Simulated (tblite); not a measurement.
Geometry relaxation, with input and output: C18H12N2S2 (part 1 of 4)

C18H12N2S2, computed with GFN2-xTB geometry optimisation, gas phase (tblite 0.8.0).

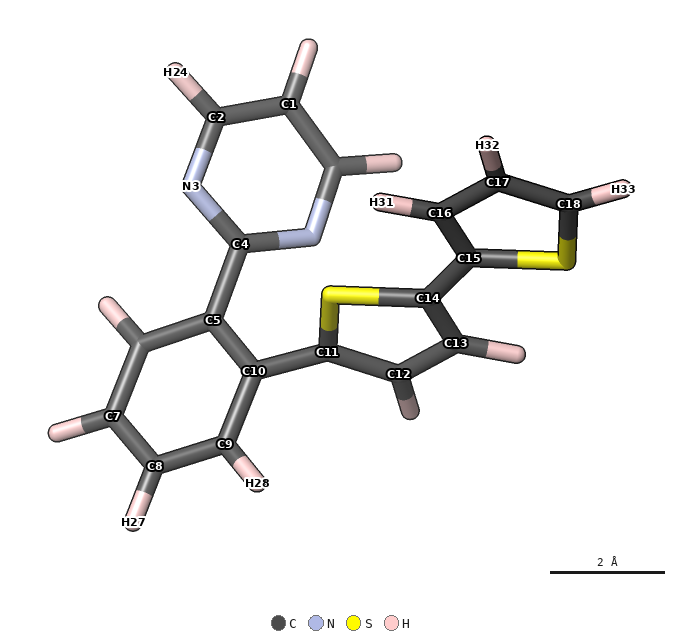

*The input geometry (stick view, seen at a tilt; atoms are numbered from 1 in the order of the input).*

Bond lengths as drawn: C–C 1.37 to 1.48 Å, C–H 1.07 to 1.09 Å, C–N 1.34 to 1.35 Å and C–S 1.70 to 1.72 Å.

**The input**
```
{"job": {"kind": "relax", "xc": "GFN2-xTB", "basis": "xTB"}, "charge": 0, "multiplicity": 1}
C     -2.429100     3.207200    -0.082500
C     -3.051700     2.462100     0.886100
N     -3.028400     1.111800     0.918600
C     -2.354200     0.508400    -0.082000
C     -2.333300    -0.968700    -0.071100
C     -3.538500    -1.667800     0.168500
C     -3.591000    -3.061000     0.154700
C     -2.437500    -3.795000    -0.096800
C     -1.233000    -3.138600    -0.330400
C     -1.166300    -1.730300    -0.310300
C      0.152500    -1.122300    -0.522000
C      0.855800    -0.972100    -1.694600
C      2.114800    -0.332800    -1.483700
C      2.360200    -0.020500    -0.163300
C      3.520000     0.636000     0.411200
C      3.760900     0.943300     1.746600
C      5.019700     1.586700     1.949500
C      5.709800     1.746500     0.771400
S      4.848100     1.137300    -0.563700
S      1.036200    -0.521900     0.820400
N     -1.746800     1.152700    -1.088500
C     -1.791300     2.494300    -1.060900
H     -2.453500     4.293800    -0.071400
H     -3.591900     2.927300     1.707400
H     -4.448600    -1.105400     0.370600
H     -4.539800    -3.570600     0.349700
H     -2.476400    -4.881500    -0.110100
H     -0.338500    -3.724000    -0.510900
H      0.481200    -1.284200    -2.661700
H      2.809900    -0.116400    -2.290700
H      3.073800     0.723300     2.542700
H      5.390700     1.908000     2.913200
H      6.682000     2.202500     0.631000
H     -1.273800     2.989600    -1.873300
```

The first line tells a small driver script what to run in tblite; the rest is the geometry in Å.

Launch command:
```bash
OMP_NUM_THREADS=1 python <driver script> task.json out
```

**Log**
```
step      E/eV     max force
  0   -1549.91476    1.870
  1   -1550.03027    0.908
  2   -1550.05945    0.276
  3   -1550.07522    0.224
  4   -1550.09275    0.359
  5   -1550.10588    0.238
  6   -1550.11838    0.204
  7   -1550.12780    0.177
  8   -1550.13458    0.130
  9   -1550.13906    0.123
 10   -1550.14243    0.125
 11   -1550.14497    0.131
 12   -1550.14667    0.100
 13   -1550.14735    0.075
 14   -1550.14857    0.065
 15   -1550.14917    0.072
 16   -1550.15025    0.067
 17   -1550.15115    0.064
 18   -1550.15247    0.070
 19   -1550.15393    0.071
 20   -1550.15550    0.093
 21   -1550.15695    0.118
 22   -1550.15848    0.123
 23   -1550.16042    0.096
 24   -1550.16304    0.118
 25   -1550.16609    0.122
 26   -1550.16887    0.111
 27   -1550.17095    0.109
 28   -1550.17272    0.089
 29   -1550.17476    0.094
 30   -1550.17712    0.096
 31   -1550.17961    0.112
 32   -1550.18207    0.095
 33   -1550.18435    0.084
 34   -1550.18616    0.065
 35   -1550.18745    0.054
 36   -1550.18843    0.076
 37   -1550.18938    0.085
 38   -1550.19039    0.071
 39   -1550.19141    0.068
 40   -1550.19244    0.075
 41   -1550.19358    0.104
 42   -1550.19481    0.112
 43   -1550.19588    0.076
 44   -1550.19661    0.055
 45   -1550.19720    0.049
 46   -1550.19792    0.062
 47   -1550.19889    0.075
 48   -1550.19994    0.088
 49   -1550.20092    0.066
 50   -1550.20181    0.055
 51   -1550.20271    0.062
 52   -1550.20356    0.068
 53   -1550.20429    0.065
 54   -1550.20493    0.052
 55   -1550.20557    0.046
 56   -1550.20624    0.057
 57   -1550.20692    0.064
 58   -1550.20752    0.047
 59   -1550.20811    0.059
 60   -1550.20871    0.048
 61   -1550.20942    0.067
 62   -1550.21032    0.073
 63   -1550.21149    0.074
 64   -1550.21282    0.073
 65   -1550.21396    0.056
 66   -1550.21476    0.046
 67   -1550.21545    0.048
 68   -1550.21616    0.050
 69   -1550.21689    0.048
 70   -1550.21755    0.063
 71   -1550.21816    0.054
 72   -1550.21875    0.065
 73   -1550.21933    0.061
 74   -1550.21980    0.042
 75   -1550.22019    0.040
 76   -1550.22056    0.040
 77   -1550.22092    0.037
 78   -1550.22122    0.036
 79   -1550.22149    0.039
 80   -1550.22177    0.037
 81   -1550.22208    0.037
 82   -1550.22235    0.029
 83   -1550.22256    0.029
 84   -1550.22274    0.028
 85   -1550.22292    0.028
 86   -1550.22307    0.029
 87   -1550.22322    0.027
 88   -1550.22338    0.024
 89   -1550.22359    0.033
 90   -1550.22381    0.034
 91   -1550.22403    0.033
 92   -1550.22426    0.035
 93   -1550.22457    0.040
 94   -1550.22497    0.040
 95   -1550.22540    0.041
 96   -1550.22580    0.039
 97   -1550.22615    0.036
 98   -1550.22648    0.036
 99   -1550.22676    0.029
100   -1550.22697    0.024
101   -1550.22712    0.020
```

**Trajectory as extended XYZ (Å, eV, eV/Å), 24 frames, from step=0 to step=101**
```
34
Properties=species:S:1:pos:R:3:forces:R:3 step=0 energy=-1549.91476
C    -2.4291    3.2072   -0.0825   -0.1340   0.6900   0.1490
C    -3.0517    2.4621    0.8861   -0.4400  -1.5890   0.8810
N    -3.0284    1.1118    0.9186    0.4570   1.0390  -0.8540
C    -2.3542    0.5084   -0.0820   -0.1510   0.4500   0.2030
C    -2.3333   -0.9687   -0.0711   -0.2400  -0.8600   0.0270
C    -3.5385   -1.6678    0.1685    0.3330   0.0240   0.0020
C    -3.5910   -3.0610    0.1547   -0.0060   0.3470   0.0440
C    -2.4375   -3.7950   -0.0968    0.0970   0.1550  -0.0600
C    -1.2330   -3.1386   -0.3304   -0.4950   0.4250   0.1490
C    -1.1663   -1.7303   -0.3103   -0.3200  -0.4330  -0.1270
C     0.1525   -1.1223   -0.5220   -0.0450   0.0940  -0.7940
C     0.8558   -0.9721   -1.6946    0.4180   0.3000   0.5400
C     2.1148   -0.3328   -1.4837   -0.3450  -0.2130  -0.1810
C     2.3602   -0.0205   -0.1633    0.6060   0.2460  -0.4570
C     3.5200    0.6360    0.4112   -0.5050  -0.1840   0.8890
C     3.7609    0.9433    1.7466    0.5910   0.2210  -0.6190
C     5.0197    1.5867    1.9495   -0.3780  -0.3010  -0.6610
C     5.7098    1.7465    0.7714    0.0240   0.1840   0.9640
S     4.8481    1.1373   -0.5637    0.1040  -0.0530  -0.6920
S     1.0362   -0.5219    0.8204   -0.1220   0.1870   0.7380
N    -1.7468    1.1527   -1.0885   -0.2060   0.6250   0.6380
C    -1.7913    2.4943   -1.0609    0.5620  -1.2780  -0.7650
H    -2.4535    4.2938   -0.0714    0.0240  -0.2950  -0.0270
H    -3.5919    2.9273    1.7074    0.0350  -0.1100  -0.0970
H    -4.4486   -1.1054    0.3706    0.3230  -0.0630  -0.0790
H    -4.5398   -3.5706    0.3497    0.4250   0.2400  -0.1010
H    -2.4764   -4.8815   -0.1101    0.0340   0.2470  -0.0010
H    -0.3385   -3.7240   -0.5109   -0.0710   0.2160   0.0120
H     0.4812   -1.2842   -2.6617    0.1290   0.1100   0.2990
H     2.8099   -0.1164   -2.2907   -0.2060  -0.0440   0.3160
H     3.0738    0.7233    2.5427   -0.0420  -0.0250  -0.0530
H     5.3907    1.9080    2.9132   -0.1190  -0.0940  -0.2230
H     6.6820    2.2025    0.6310   -0.3430  -0.1730   0.0050
H    -1.2738    2.9896   -1.8733    0.0080  -0.0830  -0.0660
34
Properties=species:S:1:pos:R:3:forces:R:3 step=1 energy=-1550.03027
C    -2.4310    3.2170   -0.0804   -0.0240  -0.9070   0.0200
C    -3.0580    2.4394    0.8987    0.2120   0.6500  -0.2370
N    -3.0219    1.1267    0.9064    0.0720  -0.4890  -0.1810
C    -2.3564    0.5148   -0.0791    0.0350  -0.1390  -0.0380
C    -2.3368   -0.9810   -0.0707    0.0130   0.0630  -0.0090
C    -3.5337   -1.6674    0.1685   -0.0430  -0.0260   0.0720
C    -3.5911   -3.0560    0.1553    0.1820   0.0630  -0.0090
C    -2.4361   -3.7928   -0.0976   -0.2440   0.1560   0.0310
C    -1.2401   -3.1326   -0.3282   -0.0160  -0.0590   0.0250
C    -1.1709   -1.7365   -0.3121   -0.0040   0.0430  -0.2010
C     0.1519   -1.1210   -0.5334   -0.3140   0.0610   0.0650
C     0.8618   -0.9679   -1.6869    0.0620   0.0350  -0.1560
C     2.1099   -0.3359   -1.4862    0.1750   0.0820   0.0900
C     2.3689   -0.0169   -0.1698    0.0780   0.0360  -0.1120
C     3.5128    0.6334    0.4239   -0.0900  -0.1120  -0.0940
C     3.7693    0.9464    1.7377   -0.2670  -0.0900   0.1890
C     5.0143    1.5824    1.9400    0.0340   0.0350   0.2120
C     5.7102    1.7492    0.7851    0.0310   0.0330  -0.0560
S     4.8496    1.1365   -0.5736    0.0550   0.0010  -0.1430
S     1.0345   -0.5192    0.8310   -0.0480   0.1460   0.1890
N    -1.7498    1.1617   -1.0793    0.0580  -0.5250   0.2320
C    -1.7832    2.4760   -1.0719   -0.1860   0.5350   0.3540
H    -2.4531    4.2896   -0.0717    0.0040   0.0800  -0.0100
H    -3.5914    2.9257    1.7060   -0.0780  -0.1500   0.0890
H    -4.4440   -1.1063    0.3695    0.2960  -0.0300  -0.0650
H    -4.5337   -3.5672    0.3483    0.2810   0.1880  -0.0710
H    -2.4759   -4.8780   -0.1101    0.0360   0.2140  -0.0030
H    -0.3395   -3.7209   -0.5108   -0.2220   0.3050   0.0420
H     0.4830   -1.2826   -2.6575    0.1910   0.1500   0.3880
H     2.8070   -0.1170   -2.2862   -0.1520  -0.0400   0.1850
H     3.0732    0.7229    2.5420    0.2050   0.0620  -0.2820
H     5.3890    1.9067    2.9100   -0.2210  -0.1660  -0.3740
H     6.6771    2.2000    0.6311   -0.1990  -0.0950   0.0510
H    -1.2737    2.9884   -1.8743    0.0900  -0.1110  -0.1900
34
Properties=species:S:1:pos:R:3:forces:R:3 step=2 energy=-1550.05945
C    -2.4316    3.2073   -0.0798   -0.0070  -0.0750  -0.0070
C    -3.0563    2.4441    0.8976    0.0710  -0.0060  -0.0250
N    -3.0201    1.1228    0.9024   -0.0830  -0.0690   0.0450
C    -2.3563    0.5140   -0.0791    0.0460  -0.2700  -0.0300
C    -2.3371   -0.9820   -0.0707    0.0120   0.0620  -0.0140
C    -3.5336   -1.6677    0.1694    0.0660   0.0170   0.0390
C    -3.5889   -3.0545    0.1553    0.0640   0.0770   0.0110
C    -2.4389   -3.7905   -0.0974   -0.0570   0.0850   0.0000
C    -1.2413   -3.1324   -0.3276   -0.0720   0.0050   0.0170
C    -1.1716   -1.7369   -0.3148   -0.0500   0.0490  -0.1600
C     0.1479   -1.1200   -0.5342   -0.0930   0.1370   0.0310
C     0.8634   -0.9668   -1.6877    0.0090   0.0570   0.1340
C     2.1113   -0.3353   -1.4855    0.0700   0.0360   0.0990
C     2.3711   -0.0160   -0.1722   -0.0550  -0.0070   0.0470
C     3.5106    0.6316    0.4246    0.0650  -0.0290  -0.1050
C     3.7672    0.9458    1.7388   -0.0930  -0.0400  -0.0060
C     5.0140    1.5822    1.9413   -0.0630  -0.0430  -0.0290
C     5.7106    1.7500    0.7864   -0.1410  -0.0580  -0.0850
S     4.8505    1.1365   -0.5767    0.0200   0.0050   0.0070
S     1.0336   -0.5170    0.8348   -0.0470   0.1240   0.0150
N    -1.7495    1.1565   -1.0752    0.1710  -0.0440   0.0130
C    -1.7844    2.4799   -1.0691    0.0030  -0.0800   0.0800
H    -2.4530    4.2900   -0.0719    0.0060  -0.2070  -0.0120
H    -3.5923    2.9237    1.7069   -0.0610  -0.1360   0.0700
H    -4.4397   -1.1068    0.3685    0.1880   0.0240  -0.0360
H    -4.5294   -3.5644    0.3472    0.1970   0.1460  -0.0530
H    -2.4754   -4.8748   -0.1102    0.0170   0.1770   0.0000
H    -0.3424   -3.7167   -0.5102   -0.1430   0.2290   0.0270
H     0.4856   -1.2806   -2.6521    0.1340   0.0970   0.2090
H     2.8047   -0.1176   -2.2833   -0.0570  -0.0130   0.0810
H     3.0756    0.7236    2.5384    0.0720   0.0200  -0.1280
H     5.3860    1.9044    2.9049   -0.1470  -0.1010  -0.1740
H     6.6739    2.1985    0.6317   -0.0780  -0.0360   0.0400
H    -1.2726    2.9869   -1.8768    0.0370  -0.1330  -0.1000
34
Properties=species:S:1:pos:R:3:forces:R:3 step=3 energy=-1550.07522
C    -2.4320    3.2029   -0.0796    0.0180   0.1120  -0.0270
C    -3.0547    2.4443    0.8975   -0.0170  -0.2020   0.0770
N    -3.0206    1.1210    0.9011   -0.0700  -0.0480   0.0330
C    -2.3554    0.5089   -0.0796    0.0230  -0.0450   0.0130
C    -2.3372   -0.9819   -0.0710    0.0400   0.0000  -0.0310
C    -3.5319   -1.6675    0.1705    0.1080   0.0440   0.0190
C    -3.5868   -3.0522    0.1556    0.0240   0.1000   0.0140
C    -2.4410   -3.7879   -0.0973    0.0520   0.0430  -0.0140
C    -1.2437   -3.1319   -0.3269   -0.0820   0.1270  -0.0050
C    -1.1731   -1.7364   -0.3191   -0.0440   0.0530  -0.1060
C     0.1446   -1.1169   -0.5346   -0.0110   0.1470   0.0720
C     0.8646   -0.9650   -1.6849    0.0160   0.0760   0.2060
C     2.1129   -0.3346   -1.4835   -0.0260  -0.0050   0.0990
C     2.3713   -0.0156   -0.1725   -0.0710  -0.0010   0.1500
C     3.5107    0.6302    0.4235    0.0930   0.0010  -0.0820
C     3.7652    0.9450    1.7385    0.0360  -0.0080  -0.1700
C     5.0122    1.5810    1.9405   -0.1390  -0.0920  -0.1500
C     5.7080    1.7493    0.7861   -0.1200  -0.0560  -0.1020
S     4.8513    1.1365   -0.5784   -0.0210  -0.0130   0.0290
S     1.0323   -0.5136    0.8372   -0.0620   0.1080  -0.0490
N    -1.7462    1.1543   -1.0728    0.1640  -0.0260  -0.0040
C    -1.7842    2.4787   -1.0672    0.1010  -0.1790  -0.0650
H    -2.4529    4.2858   -0.0722    0.0030  -0.2000  -0.0140
H    -3.5937    2.9202    1.7085   -0.0300  -0.1370   0.0340
H    -4.4342   -1.1066    0.3674    0.0810   0.0780  -0.0040
H    -4.5236   -3.5603    0.3457    0.0640   0.0820  -0.0230
H    -2.4749   -4.8700   -0.1102    0.0000   0.0980   0.0030
H    -0.3463   -3.7105   -0.5095   -0.0380   0.1320   0.0060
H     0.4893   -1.2778   -2.6457    0.0840   0.0550   0.0750
H     2.8026   -0.1181   -2.2804    0.0180   0.0070   0.0040
H     3.0779    0.7243    2.5345   -0.0520  -0.0210   0.0040
H     5.3819    1.9016    2.8995   -0.0820  -0.0450  -0.0120
H     6.6709    2.1971    0.6328   -0.0480  -0.0210   0.0360
H    -1.2715    2.9836   -1.8797   -0.0130  -0.1620  -0.0130
34
Properties=species:S:1:pos:R:3:forces:R:3 step=4 energy=-1550.09275
C    -2.4322    3.1974   -0.0799    0.0350   0.1030  -0.0200
C    -3.0531    2.4414    0.8989   -0.0620  -0.3440   0.0840
N    -3.0220    1.1161    0.8989   -0.0790   0.0270   0.0600
C    -2.3541    0.5034   -0.0796    0.0350   0.1000   0.0230
C    -2.3363   -0.9824   -0.0721    0.0590   0.0340  -0.0450
C    -3.5276   -1.6662    0.1723    0.0740   0.1020   0.0010
C    -3.5834   -3.0468    0.1561   -0.0100   0.0480   0.0090
C    -2.4426   -3.7836   -0.0976    0.1110   0.0310  -0.0170
C    -1.2483   -3.1279   -0.3262    0.0110   0.1620  -0.0610
C    -1.1758   -1.7348   -0.3266    0.0190   0.1190  -0.0130
C     0.1397   -1.1100   -0.5333    0.0550   0.1240   0.1200
C     0.8668   -0.9611   -1.6775   -0.0260   0.0550   0.1560
C     2.1142   -0.3339   -1.4788   -0.0380  -0.0040   0.0860
C     2.3708   -0.0147   -0.1698   -0.0680   0.0070   0.1870
C     3.5121    0.6283    0.4209    0.0550  -0.0010  -0.1170
C     3.7635    0.9438    1.7341    0.0060  -0.0310  -0.1450
C     5.0070    1.5775    1.9366   -0.0660  -0.0490  -0.1570
C     5.7030    1.7476    0.7837   -0.0590  -0.0370  -0.1020
S     4.8518    1.1361   -0.5805   -0.0620  -0.0440  -0.0280
S     1.0291   -0.5069    0.8396   -0.0830   0.0980  -0.0420
N    -1.7391    1.1491   -1.0690    0.1440   0.0610  -0.0300
C    -1.7819    2.4750   -1.0661    0.1370  -0.2920  -0.1160
H    -2.4526    4.2774   -0.0730   -0.0030  -0.0990  -0.0170
H    -3.5961    2.9126    1.7111    0.0030  -0.1290   0.0020
H    -4.4255   -1.1045    0.3659   -0.0360   0.1360   0.0360
H    -4.5151   -3.5535    0.3433   -0.1130   0.0030   0.0200
H    -2.4742   -4.8620   -0.1102   -0.0150  -0.0250   0.0050
H    -0.3518   -3.7000   -0.5085    0.0750   0.0260  -0.0180
H     0.4958   -1.2731   -2.6361    0.0290   0.0110  -0.0520
H     2.8002   -0.1186   -2.2765    0.0690   0.0160  -0.0350
H     3.0794    0.7245    2.5299   -0.1230  -0.0480   0.0590
H     5.3751    1.8970    2.8924   -0.0350  -0.0050   0.1030
H     6.6657    2.1946    0.6348   -0.0060   0.0000   0.0230
H    -1.2704    2.9759   -1.8835   -0.0340  -0.1580   0.0390
34
Properties=species:S:1:pos:R:3:forces:R:3 step=5 energy=-1550.10588
C    -2.4317    3.1916   -0.0804    0.0440   0.0030  -0.0070
C    -3.0522    2.4350    0.9004   -0.0750  -0.2200   0.0510
N    -3.0244    1.1117    0.8980   -0.0370  -0.0570   0.0160
C    -2.3522    0.5004   -0.0794    0.0390   0.1660   0.0380
C    -2.3346   -0.9815   -0.0738    0.0280   0.0810  -0.0360
C    -3.5234   -1.6633    0.1740    0.0140   0.0980  -0.0130
C    -3.5805   -3.0420    0.1567   -0.0570   0.0370   0.0100
C    -2.4426   -3.7791   -0.0979    0.1300   0.0130  -0.0220
C    -1.2512   -3.1224   -0.3269    0.0850   0.1570  -0.0950
C    -1.1773   -1.7309   -0.3331    0.0680   0.1140   0.0670
C     0.1360   -1.1024   -0.5298    0.0970   0.0950   0.0890
C     0.8679   -0.9571   -1.6700   -0.0280   0.0440   0.0700
C     2.1153   -0.3330   -1.4734   -0.0460  -0.0050   0.0510
C     2.3693   -0.0139   -0.1648   -0.0620   0.0010   0.1050
C     3.5138    0.6263    0.4160    0.0060   0.0070  -0.0240
C     3.7609    0.9417    1.7294    0.0220  -0.0290  -0.1280
C     5.0024    1.5744    1.9317   -0.0360  -0.0220  -0.1050
C     5.6984    1.7458    0.7798   -0.0040  -0.0150  -0.0670
S     4.8511    1.1349   -0.5834   -0.0710  -0.0620  -0.1060
S     1.0250   -0.4996    0.8415   -0.0860   0.1030   0.0380
N    -1.7308    1.1450   -1.0660    0.0990  -0.0290  -0.0030
C    -1.7784    2.4682   -1.0659    0.1090  -0.1600  -0.0790
H    -2.4524    4.2698   -0.0739   -0.0070  -0.0400  -0.0190
H    -3.5981    2.9040    1.7135    0.0310  -0.1210  -0.0300
H    -4.4188   -1.1004    0.3653   -0.0960   0.1630   0.0600
H    -4.5103   -3.5477    0.3418   -0.1950  -0.0320   0.0440
H    -2.4738   -4.8559   -0.1100   -0.0140  -0.0770   0.0060
H    -0.3552   -3.6906   -0.5080    0.1510  -0.0400  -0.0360
H     0.5018   -1.2689   -2.6285   -0.0100  -0.0150  -0.1090
H     2.7993   -0.1188   -2.2736    0.0730   0.0120  -0.0140
H     3.0790    0.7241    2.5263   -0.1570  -0.0640   0.0670
H     5.3684    1.8928    2.8876   -0.0120   0.0110   0.1290
H     6.6611    2.1925    0.6370    0.0250   0.0140   0.0020
H    -1.2698    2.9669   -1.8864   -0.0270  -0.1320   0.0480
```

Run time: the GFN2-xTB geometry optimisation behind this (34 atoms in its input) took 2.8 s of wall time on one thread of Intel Xeon 6975P-C, with a peak memory of 0.18 GiB. The host was shared with other jobs, which can slow a run.
